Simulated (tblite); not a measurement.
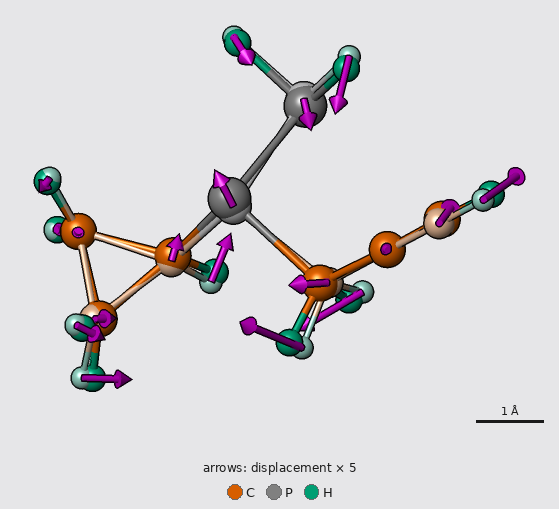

A relaxation of C6H10P2. The starting structure is drawn faded, the final one solid; purple arrows show the displacements, 5 times their true length. The two geometries are superimposed by the best rigid fit.

Style: ball-and-stick. Shown at a tilt.

Computed with GFN2-xTB geometry optimisation, gas phase (tblite). 

Question: What did the optimiser do to the structure, and how much energy did it gain?

Answer: An H atom moves most after the best rigid fit: 0.31 Å. Largest moves by element: H 0.31 Å, C 0.18 Å, P 0.13 Å. Among the contacts that change: P–P 2.282 → 2.173 Å, C–P 1.842 → 1.879 Å, C–C 1.218 → 1.197 Å, H–P 1.412 → 1.393 Å. Among the angles between lasting bonds that change: P–P–H 98.3° → 92.8°, C–P–C 100.5° → 96.6°, H–P–H 95.3° → 92.5°. The energy falls by 20.9 kJ/mol in 85 geometry steps.
